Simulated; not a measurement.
# Work function of Cr(111): what the settings cost and change, part 2 of 2

How thick a slab and how much vacuum does the work function of Cr(111) need?

Plane-wave DFT, PBE, built-in PAW.

So far, work function, upper face (eV): step 2 (run, setting 1 layer) 4.20; step 4 (run, 3 atoms) 3.77; step 5 (run, 4 atoms) 4.12.

## 7. Run, 6 atoms

System of this step: Cr(111). The cell holds 6 atoms: 6 Cr. Cell: a = 4.073 Å, b = 4.073 Å, c = 22.157 Å, α = 90.0°, β = 90.0°, γ = 60.0°. Vacuum lies along c.

Contents of input.yaml:

```yaml
crystal:
  lattice:
    - [4.0729350596, 0.0, 0.0]
    - [2.0364675298, 3.5272652296, 0.0]
    - [0.0, 0.0, 22.1569219382]
  atoms:
    - { symbol: Cr, position: [0.3333333333, 0.3333333333, 0.4061936051] }
    - { symbol: Cr, position: [0.6666666667, 0.6666666667, 0.4437161631] }
    - { symbol: Cr, position: [0.0, 0.0, 0.481238721] }
    - { symbol: Cr, position: [0.3333333333, 0.3333333333, 0.518761279] }
    - { symbol: Cr, position: [0.6666666667, 0.6666666667, 0.5562838369] }
    - { symbol: Cr, position: [0.0, 0.0, 0.5938063949] }
kpoints:
  mp_grid: { grid: [12, 12, 1] }
hamiltonian:
  xc: pbe
scf:
  occupations: { method: fermi_dirac, width: 0.1 }
  convergence: { dr2_threshold: 1.0e-09 }
efield:
  axis: 3
  dipole_correction: true
  ramp_position: 0.97
  ramp_width: 0.06
output:
  write_potential: true
  write_density: true
  volumetric_format: npy
```

Run with:

```sh
$ dft run input.yaml --threads 2 --pin off --max-ram 3072MiB --backend cpu --events-out ev --progress --plain --runs-dir out
```

Numbers of over 12 decimals in the logs are rounded to 6 here.

Log:

```text
[...]
Crystal: 6 atoms, lattice volume = 318.313 Å³
Basis set: ecut = 420 eV, 6219 PW (Γ)
Bands: 51, of which v1, the nominal top of the filled ones, is band 42 counted from 1 (41 counted from 0)
Symmetry: 6 space group operations
k-points: 19 of 144 (time reversal used)
[...]
k-point 0: bands = [... 38 lower, 0.3895, 0.4150, 0.4150, 0.8874, 1.1680, 2.1319, 2.1319, 2.1938, ... 5 higher]
  k-point 1: bands = [... 38 lower, 0.3698, 0.4949, 0.5020, 0.8926, 1.2022, 2.1022, 2.1080, 2.1801, ... 5 higher]
  k-point 2: bands = [... 38 lower, 0.5071, 0.6428, 0.6464, 0.9363, 1.2808, 1.9910, 2.0323, 2.1561, ... 5 higher]
  k-point 18: bands = [... 38 lower, 0.5869, 0.8118, 0.8118, 1.0519, 1.6454, 1.6811, 1.8047, 1.8047, ... 5 higher]
[key lines of the parts left out:]
SCF converged after 13 iterations
Free energy (F): -20259.526079 eV
Fermi energy:    1.265139 eV
Dipole field:    D = -0.000001 V/Å  (p = -0.000002 e·Å, saw-weighted, corrected)
Work function:   Φ+ = 3.9038 eV   Φ− = 3.9037 eV
```

Wall time 99 s (2 threads of Arm Neoverse N1, shared host); peak memory 0.66 GiB.

The work function of the upper face is 3.90 eV.

## 8. Run, 8 atoms

System of this step: Cr(111). The cell holds 8 atoms: 8 Cr. Cell: a = 4.073 Å, b = 4.073 Å, c = 23.820 Å, α = 90.0°, β = 90.0°, γ = 60.0°. Vacuum lies along c.

input.yaml, the sections that differ from step 7:

```yaml
crystal:
  lattice:
    - [4.0729350596, 0.0, 0.0]
    - [2.0364675298, 3.5272652296, 0.0]
    - [0.0, 0.0, 23.8196907134]
  atoms:
    - { symbol: Cr, position: [0.6666666667, 0.6666666667, 0.3778386591] }
    - { symbol: Cr, position: [0.0, 0.0, 0.4127418994] }
    - { symbol: Cr, position: [0.3333333333, 0.3333333333, 0.4476451396] }
    - { symbol: Cr, position: [0.6666666667, 0.6666666667, 0.4825483799] }
    - { symbol: Cr, position: [0.0, 0.0, 0.5174516201] }
    - { symbol: Cr, position: [0.3333333333, 0.3333333333, 0.5523548604] }
    - { symbol: Cr, position: [0.6666666667, 0.6666666667, 0.5872581006] }
    - { symbol: Cr, position: [0.0, 0.0, 0.6221613409] }
# kpoints, hamiltonian, scf, efield, output: as in step 7
```

Log:

```text
[...]
Crystal: 8 atoms, lattice volume = 342.201 Å³
Basis set: ecut = 420 eV, 6703 PW (Γ)
Bands: 68, of which v1, the nominal top of the filled ones, is band 56 counted from 1 (55 counted from 0)
Symmetry: 6 space group operations
k-points: 19 of 144 (time reversal used)
[...]
k-point 0: bands = [... 52 lower, 1.6856, 1.6856, 1.7967, 2.2018, 2.2879, 3.1134, 3.3445, 3.3445, ... 8 higher]
  k-point 1: bands = [... 52 lower, 1.7213, 1.7545, 1.8203, 2.2080, 2.3117, 3.1182, 3.3233, 3.3453, ... 8 higher]
  k-point 2: bands = [... 52 lower, 1.8290, 1.8888, 1.9335, 2.2338, 2.3945, 3.1301, 3.2166, 3.2788, ... 8 higher]
  k-point 18: bands = [... 52 lower, 2.0503, 2.0503, 2.0937, 2.0937, 2.8572, 2.8572, 2.8585, 3.1104, ... 8 higher]
[key lines of the parts left out:]
SCF converged after 14 iterations
Free energy (F): -27015.010980 eV
Fermi energy:    2.496614 eV
Dipole field:    D = -0.000000 V/Å  (p = -0.000000 e·Å, saw-weighted, corrected)
Work function:   Φ+ = 3.8799 eV   Φ− = 3.8799 eV
```

Run time: 2.1 min. Hardware: 2 threads; peak memory 0.86 GiB.

The work function is 3.880 eV, -0.024 eV from the run “6 layers”, at 1.7 times its CPU time.

## 9. Run, 10 atoms

System of this step: Cr(111). The cell holds 10 atoms: 10 Cr. Cell: a = 4.073 Å, b = 4.073 Å, c = 25.482 Å, α = 90.0°, β = 90.0°, γ = 60.0°. Vacuum lies along c.

input.yaml, the sections that differ from step 8:

```yaml
crystal:
  lattice:
    - [4.0729350596, 0.0, 0.0]
    - [2.0364675298, 3.5272652296, 0.0]
    - [0.0, 0.0, 25.4824594887]
  atoms:
    - { symbol: Cr, position: [0.0, 0.0, 0.3531841188] }
    - { symbol: Cr, position: [0.3333333333, 0.3333333333, 0.3858098702] }
    - { symbol: Cr, position: [0.6666666667, 0.6666666667, 0.4184356216] }
    - { symbol: Cr, position: [0.0, 0.0, 0.4510613729] }
    - { symbol: Cr, position: [0.3333333333, 0.3333333333, 0.4836871243] }
    - { symbol: Cr, position: [0.6666666667, 0.6666666667, 0.5163128757] }
    - { symbol: Cr, position: [0.0, 0.0, 0.5489386271] }
    - { symbol: Cr, position: [0.3333333333, 0.3333333333, 0.5815643784] }
    - { symbol: Cr, position: [0.6666666667, 0.6666666667, 0.6141901298] }
    - { symbol: Cr, position: [0.0, 0.0, 0.6468158812] }
# kpoints, hamiltonian, scf, efield, output: as in step 8
```

Log:

```text
[...]
Crystal: 10 atoms, lattice volume = 366.089 Å³
Basis set: ecut = 420 eV, 7117 PW (Γ)
Bands: 84, of which v1, the nominal top of the filled ones, is band 70 counted from 1 (69 counted from 0)
Symmetry: 6 space group operations
k-points: 19 of 144 (time reversal used)
[...]
k-point 0: bands = [... 66 lower, 2.7130, 2.7130, 2.8797, 3.3153, 3.4585, 4.0095, 4.3749, 4.3749, ... 10 higher]
  k-point 1: bands = [... 66 lower, 2.7249, 2.7679, 2.8966, 3.3367, 3.4647, 4.0264, 4.3429, 4.3609, ... 10 higher]
  k-point 2: bands = [... 66 lower, 2.8312, 2.9083, 3.0309, 3.4107, 3.4761, 4.0711, 4.1847, 4.3228, ... 10 higher]
  k-point 18: bands = [... 66 lower, 2.9418, 3.0856, 3.0856, 3.3108, 3.8578, 3.8578, 3.9050, 4.1136, ... 10 higher]
[key lines of the parts left out:]
SCF converged after 14 iterations
Free energy (F): -33770.467427 eV
Fermi energy:    3.538494 eV
Dipole field:    D = -0.000000 V/Å  (p = -0.000000 e·Å, saw-weighted, corrected)
Work function:   Φ+ = 3.9089 eV   Φ− = 3.9089 eV
```

It took 2.8 min on 2 threads; peak memory 1 GiB; 3.5 min of CPU time.

The work function is 3.909 eV, +0.029 eV from the run “8 layers”, at 1.5 times its CPU time.

## 10. Slab, 13 atoms

System of this step: Cr(111). The cell holds 13 atoms: 13 Cr. Its edges and angles: a = 4.073 Å, b = 4.073 Å, c = 27.977 Å, α = 90.0°, β = 90.0°, γ = 60.0°. Vacuum lies along c.

input.yaml, the sections that differ from step 9:

```yaml
crystal:
  lattice:
    - [4.0729350596, 0.0, 0.0]
    - [2.0364675298, 3.5272652296, 0.0]
    - [0.0, 0.0, 27.9766126516]
  atoms:
    - { symbol: Cr, position: [0.0, 0.0, 0.3216972731] }
    - { symbol: Cr, position: [0.3333333333, 0.3333333333, 0.3514143942] }
    - { symbol: Cr, position: [0.6666666667, 0.6666666667, 0.3811315154] }
    - { symbol: Cr, position: [0.0, 0.0, 0.4108486365] }
    - { symbol: Cr, position: [0.3333333333, 0.3333333333, 0.4405657577] }
    - { symbol: Cr, position: [0.6666666667, 0.6666666667, 0.4702828788] }
    - { symbol: Cr, position: [0.0, 0.0, 0.5] }
    - { symbol: Cr, position: [0.3333333333, 0.3333333333, 0.5297171212] }
    - { symbol: Cr, position: [0.6666666667, 0.6666666667, 0.5594342423] }
    - { symbol: Cr, position: [0.0, 0.0, 0.5891513635] }
    - { symbol: Cr, position: [0.3333333333, 0.3333333333, 0.6188684846] }
    - { symbol: Cr, position: [0.6666666667, 0.6666666667, 0.6485856058] }
    - { symbol: Cr, position: [0.0, 0.0, 0.6783027269] }
# kpoints, hamiltonian, scf, efield, output: as in step 9
```

Log:

```text
[...]
Crystal: 13 atoms, lattice volume = 401.921 Å³
Basis set: ecut = 420 eV, 7821 PW (Γ)
Bands: 110, of which v1, the nominal top of the filled ones, is band 91 counted from 1 (90 counted from 0)
Symmetry: 6 space group operations
k-points: 19 of 144 (time reversal used)
[...]
k-point 0: bands = [... 87 lower, 4.0820, 4.0987, 4.3234, 4.5245, 4.9705, 5.4416, 5.7608, 5.7608, ... 15 higher]
  k-point 1: bands = [... 87 lower, 4.1386, 4.1438, 4.3340, 4.5431, 4.9919, 5.4245, 5.7275, 5.7424, ... 15 higher]
  k-point 2: bands = [... 87 lower, 4.2755, 4.2815, 4.4203, 4.6260, 5.0600, 5.3668, 5.5137, 5.6775, ... 15 higher]
  k-point 18: bands = [... 87 lower, 4.4276, 4.4612, 4.4612, 4.6071, 5.2642, 5.2642, 5.2979, 5.3950, ... 15 higher]
[key lines of the parts left out:]
SCF converged after 14 iterations
Free energy (F): -43903.740134 eV
Fermi energy:    4.924809 eV
Dipole field:    D = -0.000002 V/Å  (p = -0.000004 e·Å, saw-weighted, corrected)
Work function:   Φ+ = 3.8529 eV   Φ− = 3.8529 eV
```

Elapsed: 3.7 min, on 2 threads; peak memory 1.3 GiB.

The work function is 3.853 eV, -0.056 eV from the run “10 layers”, at 1.6 times its CPU time.

## 11. Slab, 11 atoms

System of this step: Cr(111). The cell holds 11 atoms: 11 Cr. Its edges and angles: a = 4.073 Å, b = 4.073 Å, c = 18.314 Å, α = 90.0°, β = 90.0°, γ = 60.0°. Vacuum lies along c.

input.yaml, the sections that differ from step 10:

```yaml
crystal:
  lattice:
    - [4.0729350596, 0.0, 0.0]
    - [2.0364675298, 3.5272652296, 0.0]
    - [0.0, 0.0, 18.3138438763]
  atoms:
    - { symbol: Cr, position: [0.6666666667, 0.6666666667, 0.2730175071] }
    - { symbol: Cr, position: [0.0, 0.0, 0.3184140057] }
    - { symbol: Cr, position: [0.3333333333, 0.3333333333, 0.3638105042] }
    - { symbol: Cr, position: [0.6666666667, 0.6666666667, 0.4092070028] }
    - { symbol: Cr, position: [0.0, 0.0, 0.4546035014] }
    - { symbol: Cr, position: [0.3333333333, 0.3333333333, 0.5] }
    - { symbol: Cr, position: [0.6666666667, 0.6666666667, 0.5453964986] }
    - { symbol: Cr, position: [0.0, 0.0, 0.5907929972] }
    - { symbol: Cr, position: [0.3333333333, 0.3333333333, 0.6361894958] }
    - { symbol: Cr, position: [0.6666666667, 0.6666666667, 0.6815859943] }
    - { symbol: Cr, position: [0.0, 0.0, 0.7269824929] }
# kpoints, hamiltonian, scf, efield, output: as in step 10
```

Log:

```text
[...]
Crystal: 11 atoms, lattice volume = 263.103 Å³
Basis set: ecut = 420 eV, 5161 PW (Γ)
Bands: 93, of which v1, the nominal top of the filled ones, is band 77 counted from 1 (76 counted from 0)
Symmetry: 6 space group operations
k-points: 19 of 144 (time reversal used)
[...]
k-point 0: bands = [... 73 lower, 6.6636, 6.6636, 6.8851, 7.1102, 7.6327, 7.8843, 8.3320, 8.3320, ... 12 higher]
  k-point 1: bands = [... 73 lower, 6.6883, 6.7257, 6.8909, 7.1345, 7.6507, 7.8805, 8.2953, 8.3149, ... 12 higher]
  k-point 2: bands = [... 73 lower, 6.7747, 6.8602, 6.9961, 7.2176, 7.7067, 7.8502, 8.1163, 8.2709, ... 12 higher]
  k-point 18: bands = [... 73 lower, 7.0208, 7.0208, 7.1146, 7.1146, 7.8093, 7.8093, 7.9533, 7.9826, ... 12 higher]
[key lines of the parts left out:]
SCF converged after 14 iterations
Free energy (F): -37148.240450 eV
Fermi energy:    7.500696 eV
Dipole field:    D = -0.000000 V/Å  (p = -0.000000 e·Å, saw-weighted, corrected)
Work function:   Φ+ = 3.8576 eV (in doubt: plateau slope 2.4e-2 eV/Å)   Φ− = 3.8589 eV (in doubt: plateau slope 1.7e-2 eV/Å)
```

Wall time 1.9 min (2 threads); peak memory 0.86 GiB; 3 min of CPU time.

The work function is 3.858 eV. The program marks this work function as in doubt.

## 12. Run, 11 atoms

The cell differs from the one that the last finished run ended in (c 18.314 → 22.314 Å).

input.yaml, the sections that differ from step 11:

```yaml
crystal:
  lattice:
    - [4.0729350596, 0.0, 0.0]
    - [2.0364675298, 3.5272652296, 0.0]
    - [0.0, 0.0, 22.3138438763]
  atoms:
    - { symbol: Cr, position: [0.6666666667, 0.6666666667, 0.3137065957] }
    - { symbol: Cr, position: [0.0, 0.0, 0.3509652766] }
    - { symbol: Cr, position: [0.3333333333, 0.3333333333, 0.3882239574] }
    - { symbol: Cr, position: [0.6666666667, 0.6666666667, 0.4254826383] }
    - { symbol: Cr, position: [0.0, 0.0, 0.4627413191] }
    - { symbol: Cr, position: [0.3333333333, 0.3333333333, 0.5] }
    - { symbol: Cr, position: [0.6666666667, 0.6666666667, 0.5372586809] }
    - { symbol: Cr, position: [0.0, 0.0, 0.5745173617] }
    - { symbol: Cr, position: [0.3333333333, 0.3333333333, 0.6117760426] }
    - { symbol: Cr, position: [0.6666666667, 0.6666666667, 0.6490347234] }
    - { symbol: Cr, position: [0.0, 0.0, 0.6862934043] }
# kpoints, hamiltonian, scf, efield, output: as in step 11
```

Log:

```text
[...]
Crystal: 11 atoms, lattice volume = 320.568 Å³
Basis set: ecut = 420 eV, 6279 PW (Γ)
Bands: 93, of which v1, the nominal top of the filled ones, is band 77 counted from 1 (76 counted from 0)
Symmetry: 6 space group operations
k-points: 19 of 144 (time reversal used)
[...]
k-point 0: bands = [... 73 lower, 4.6259, 4.6259, 4.8478, 5.0701, 5.6003, 5.8465, 6.2943, 6.2943, ... 12 higher]
  k-point 1: bands = [... 73 lower, 4.6507, 4.6880, 4.8536, 5.0947, 5.6177, 5.8427, 6.2576, 6.2773, ... 12 higher]
  k-point 2: bands = [... 73 lower, 4.7370, 4.8226, 4.9585, 5.1786, 5.6722, 5.8124, 6.0786, 6.2333, ... 12 higher]
  k-point 18: bands = [... 73 lower, 4.9832, 4.9832, 5.0770, 5.0770, 5.7716, 5.7716, 5.9155, 5.9449, ... 12 higher]
[key lines of the parts left out:]
SCF converged after 14 iterations
Free energy (F): -37148.240739 eV
Fermi energy:    5.463125 eV
Dipole field:    D = 0.000000 V/Å  (p = 0.000000 e·Å, saw-weighted, corrected)
Work function:   Φ+ = 3.8641 eV   Φ− = 3.8641 eV
```

Run time: 2.1 min. Hardware: 2 threads; peak memory 0.98 GiB; 3.7 min of CPU time.

The work function is 3.864 eV, +0.007 eV from the run “11 layer, 10 Å of vacuum”, at 1.2 times its CPU time.

## 13. Slab, 11 atoms (run 2)

The cell differs from the one that the last finished run ended in (c 22.314 → 34.314 Å).

input.yaml, the sections that differ from step 12:

```yaml
crystal:
  lattice:
    - [4.0729350596, 0.0, 0.0]
    - [2.0364675298, 3.5272652296, 0.0]
    - [0.0, 0.0, 34.3138438763]
  atoms:
    - { symbol: Cr, position: [0.6666666667, 0.6666666667, 0.3788558358] }
    - { symbol: Cr, position: [0.0, 0.0, 0.4030846686] }
    - { symbol: Cr, position: [0.3333333333, 0.3333333333, 0.4273135015] }
    - { symbol: Cr, position: [0.6666666667, 0.6666666667, 0.4515423343] }
    - { symbol: Cr, position: [0.0, 0.0, 0.4757711672] }
    - { symbol: Cr, position: [0.3333333333, 0.3333333333, 0.5] }
    - { symbol: Cr, position: [0.6666666667, 0.6666666667, 0.5242288328] }
    - { symbol: Cr, position: [0.0, 0.0, 0.5484576657] }
    - { symbol: Cr, position: [0.3333333333, 0.3333333333, 0.5726864985] }
    - { symbol: Cr, position: [0.6666666667, 0.6666666667, 0.5969153314] }
    - { symbol: Cr, position: [0.0, 0.0, 0.6211441642] }
# kpoints, hamiltonian, scf, efield, output: as in step 12
```

Log:

```text
[...]
Crystal: 11 atoms, lattice volume = 492.964 Å³
Basis set: ecut = 420 eV, 9631 PW (Γ)
Bands: 93, of which v1, the nominal top of the filled ones, is band 77 counted from 1 (76 counted from 0)
Symmetry: 6 space group operations
k-points: 19 of 144 (time reversal used)
[...]
k-point 0: bands = [... 73 lower, 1.3640, 1.3640, 1.5859, 1.8082, 2.3385, 2.5846, 3.0324, 3.0324, ... 12 higher]
  k-point 1: bands = [... 73 lower, 1.3887, 1.4261, 1.5917, 1.8328, 2.3559, 2.5808, 2.9957, 3.0154, ... 12 higher]
  k-point 2: bands = [... 73 lower, 1.4751, 1.5607, 1.6966, 1.9166, 2.4103, 2.5505, 2.8167, 2.9713, ... 12 higher]
  k-point 18: bands = [... 73 lower, 1.7212, 1.7212, 1.8150, 1.8150, 2.5097, 2.5097, 2.6536, 2.6830, ... 12 higher]
[key lines of the parts left out:]
SCF converged after 14 iterations
Free energy (F): -37148.240767 eV
Fermi energy:    2.201199 eV
Dipole field:    D = -0.000000 V/Å  (p = -0.000000 e·Å, saw-weighted, corrected)
Work function:   Φ+ = 3.8643 eV   Φ− = 3.8643 eV
```

Run time: 3.1 min. Hardware: 2 threads; peak memory 1.4 GiB.

The work function is 3.864 eV, +0.000 eV from the run “11 layer, 14 Å of vacuum”, at 1.5 times its CPU time.

## 14. Comparing the runs

Times are for 2 threads of Arm Neoverse N1, shared host. The series side by side:

| no. | setting | work function, upper face (eV) | time | memory (GiB) |
| --- | --- | --- | --- | --- |
| 1 | 1 layer | 4.197 | 15 s | 0.41 |
| 2 | 3 layers | 3.769 | 34 s | 0.49 |
| 3 | 4 layers | 4.124 | 45 s | 0.54 |
| 4 | 6 layers | 3.904 | 99 s | 0.66 |
| 5 | 8 layers | 3.880 | 2.1 min | 0.86 |
| 6 | 10 layers | 3.909 | 2.8 min | 1.0 |
| 7 | 13 layers | 3.853 | 3.7 min | 1.3 |
| 8 | 11 layer, 10 Å of vacuum | 3.858 | 1.9 min | 0.86 |
| 9 | 11 layer, 14 Å of vacuum | 3.864 | 2.1 min | 0.98 |
| 10 | 11 layer, 26 Å of vacuum | 3.864 | 3.1 min | 1.4 |

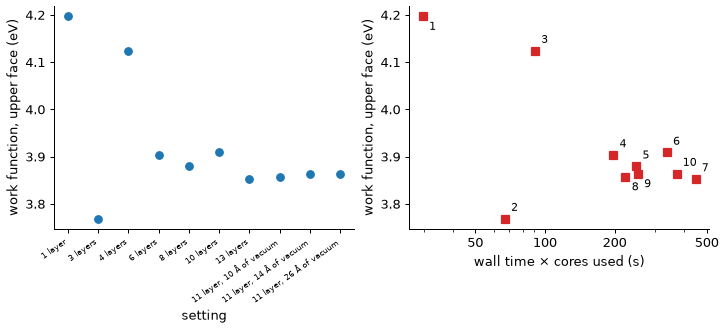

The series as plots; the last panel sets the first result against cost, with the runs numbered as in the table.

## 15. The same run with other settings

System of this step: Cr(111) monolayer. The cell holds 1 atom: 1 Cr. Cell: a = 4.073 Å, b = 4.073 Å, c = 18.000 Å, α = 90.0°, β = 90.0°, γ = 60.0°. Vacuum lies along c.

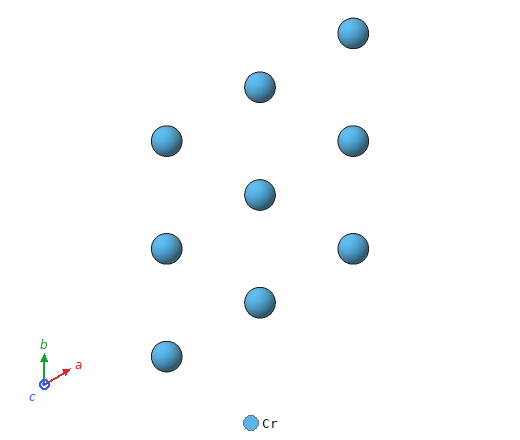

The cell of this step (chromium blue). 3×3×1 cells are drawn.

An input spoilt on purpose, to show how the run answers: it repeats the earlier run “1 layer” with crystal.atoms[0].spin to 2.0, and scf.max_iter set to 75; its output block differs too.

input.yaml, the sections that differ from step 13:

```yaml
crystal:
  lattice:
    - [4.0729350596, 0.0, 0.0]
    - [2.0364675298, 3.5272652296, 0.0]
    - [0.0, 0.0, 18.0]
  atoms:
    - { symbol: Cr, position: [0.6666666667, 0.6666666667, 0.5], spin: 2.0 }
scf:
  occupations: { method: fermi_dirac, width: 0.1 }
  convergence: { dr2_threshold: 1.0e-09 }
  max_iter: 75
# kpoints, hamiltonian, efield, output: as in step 13
```

Log:

```text
Error: inconsistent input (magnetization.spin_polarized): false but per-atom `spin:`, `per_species`, `initial_magnetization`, `magnetic_field`, or `spin_locking` is set
```

Run time: 0.04 s. Hardware: 2 threads; peak memory 0.07 GiB.

The program refused the input before any cycle.

The program's message: “Error: inconsistent input (magnetization.spin_polarized): false but per-atom `spin:`, `per_species`, `initial_magnetization`, `magnetic_field`, or `spin_locking` is set”

The fault put into the input: a moment without spin polarisation.

## 16. Outcome

| Item | Value |
| --- | --- |
| work function, 1 layer | 4.197 eV |
| work function, 3 layers | 3.769 eV |
| work function, 6 layers | 3.904 eV |
| work function, 13 layers | 3.853 eV |

What this shows: The thickest slab gives 3.85 eV, and the settings tried spread the value from 3.77 to 4.20 eV. The 13- and 10-layer slabs differ by 0.05 eV or more, so the series is not shown to have settled. Going from 10 to 26 Å of vacuum moves it by 0.007 eV. The program marks the value as in doubt in “11 layer, 10 Å of vacuum”. The ladder's slabs use the tabulated experimental lattice constant (two decimals; a low-temperature value for the alkali metals). This open face is not relaxed here, and relaxation moves such faces by up to a few tenths of an eV. The main runs have no spin polarisation; a magnetic state could lie lower and would change these results. In 1 run of the series (11 layer, 10 Å of vacuum) the program warns that electrons reach the sawtooth's ramp, which makes dipole and work function less sure.

[Logs are printed without paths, hosts, clocks, repeated set-up lines and the standing remarks that a program may print on its own settings, such as how far it seeks lower states.]

[Hosts, paths, dates, database ids (printed as entryN), source tags and the programs' standing remarks are cut or masked in the printed files.]

[Maps of the electrostatic potential energy from the program leave out the sawtooth potential of an applied field or a dipole correction, so their vacuum need not be flat; planar profiles and work functions include it.]
